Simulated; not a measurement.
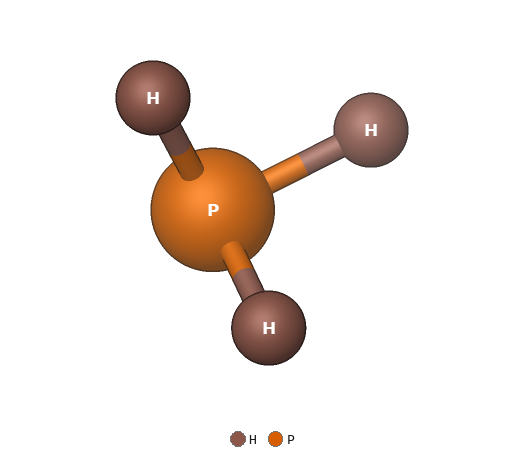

The computed structure is the end point of a PBE0-D4/def2-TZVP optimisation. Method: RKS PBE0-D4/def2-TZVP.

Give the dipole moment at this level.

0.70 D.

Give the harmonic zero-point energy at this level.

63.0 kJ/mol.

Run time: a run of the PBE0-D4/def2-TZVP vibrational analysis behind this (4 atoms in its input) took 3.5 s of wall time on 4 threads of Arm Neoverse V1. The host was shared, and the program was a development build.
